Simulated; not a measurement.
## Electronic structure of CH$_{3}$BrSi$_{2}$ in real space

```yaml
atoms:
  - { symbol: C, position_ang: [1.3502, -0.7277, 0.2551] }
  - { symbol: Br, position_ang: [-0.7214, 1.7791, -1.0785] }
  - { symbol: Si, position_ang: [1.0080, 1.0140, 0.1140] }
  - { symbol: Si, position_ang: [0.7733, -0.7323, 1.9211] }
  - { symbol: H, position_ang: [2.0520, 2.0692, 0.0560] }
  - { symbol: H, position_ang: [1.7228, -1.4975, -0.4221] }
  - { symbol: H, position_ang: [0.5344, 1.0489, 1.6519] }
```

Geometry: r2SCAN-D4/def2-SVP.

Computed with an electronic-structure code, isolated molecule in a Gaussian basis; Kohn-Sham density functional theory, functional PBE0.

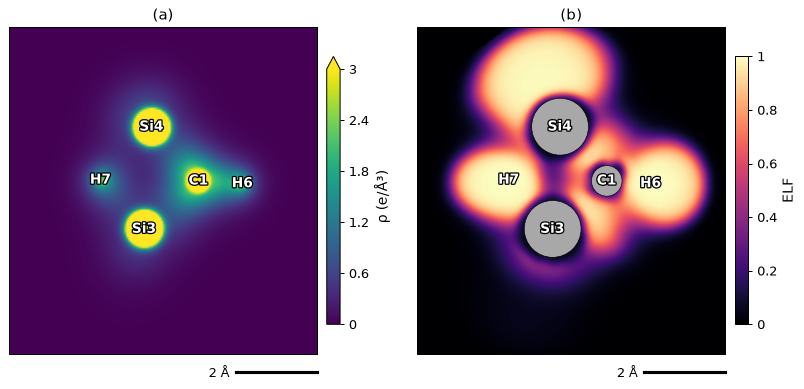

Figure 1. (a) electron density; (b) electron localisation function on the plane of atoms Si3, C1 and H6. Grey discs cover the atomic cores in the ELF map.

Describe what can be read from this map.

Atoms in the plane: C, Si and H.
C–Si (1.76 Å): ρ at the midpoint is about 1.1 e/Å³; the ELF peaks at about 0.90 between the atoms (localised, covalent bonding).
C–H (1.09 Å): ρ is about 2 e/Å³ halfway; the ELF climbs to about 1 towards the hydrogen, as it does in any bond to H (a covalent bond by its length).
The ELF also peaks beside Si4, away from the bonds: lone-pair regions.

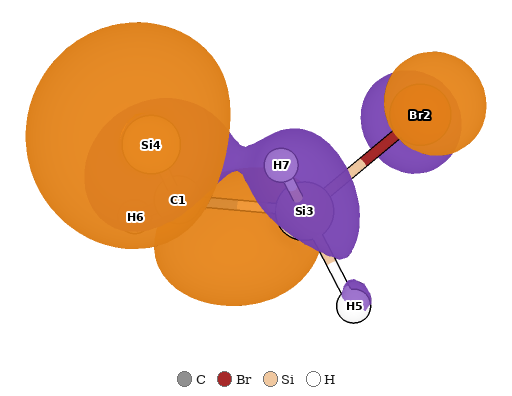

Figure 2. The HOMO−1 at ±0.1 Å⁻³ᐟ² (orange and purple are the two phases), seen from one side.

What is the character of this orbital?

By Hirshfeld shares it lies mainly on Si4 (about 50 %), C1 (about 25 %), Si3 (about 10 %) and Br2 (about 10 %). Its energy is −7.30 eV.

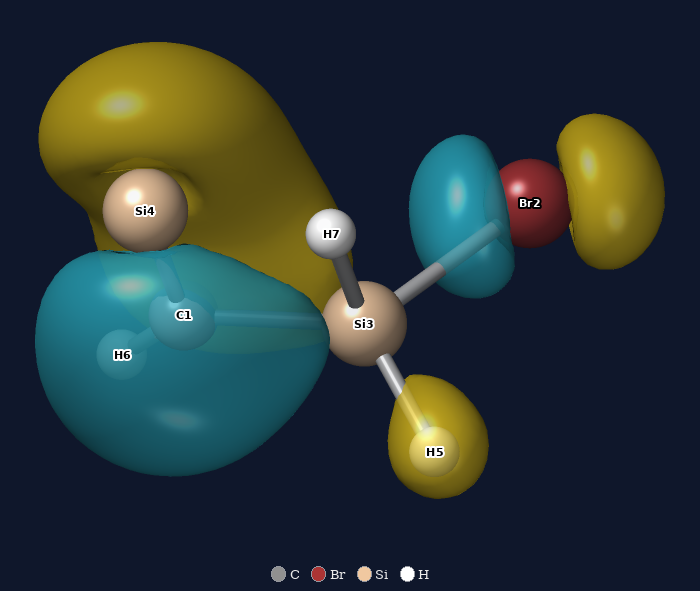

Figure 3. The HOMO at ±0.1 Å⁻³ᐟ² (yellow and cyan are the two phases), seen from one side.

What is the character of this orbital?

By Hirshfeld shares it lies mainly on C1 (about 40 %), Si4 (about 30 %), Si3 (about 10 %) and Br2 (about 10 %). Its energy is −7.28 eV.

The run behind this (7 atoms in its input) took 29 s of wall time on one thread of AMD EPYC (Zen 3). Command: `dft run input.yaml --threads 1 --pin off --max-ram 2610MiB --events-out events.jsonl --progress --plain --runs-dir runs`. The host was shared, so the time is rough. The program was a development build.
